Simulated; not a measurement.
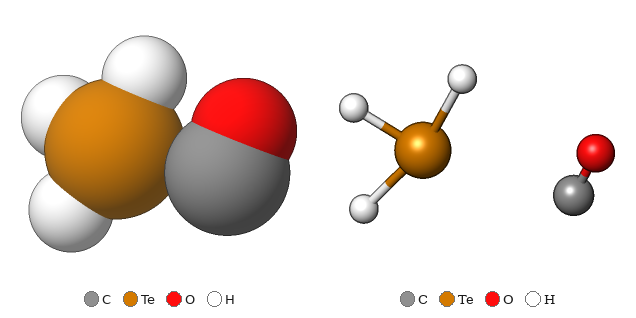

The same structure drawn twice, from different directions.

The species has charge −1 and is a spin singlet. Computed geometry: PBE0-D4/def2-TZVPD optimisation. No frequency run is at hand to confirm it as a minimum.

> What is the molecular formula?

CH₃OTe⁻, 6 atoms: 1 carbon, 3 hydrogen, 1 oxygen and 1 tellurium. Judged by distances it falls into 2 fragments: CO, H3Te.

> How many bonds of each kind are drawn?

3 Te–H, 1 C–O. Sticks follow a distance rule.

> How many atoms are distinct by symmetry?

6: 1 C, 1 Te, 1 O, 1 H, 1 H, 1 H.

> Which point group does it belong to?

Cs.

The PBE0-D4/def2-TZVPD run behind this (6 atoms in its input) needed 48 s of wall time on 2 threads of Arm Neoverse V1. The host was shared with other jobs. The program was a development build.
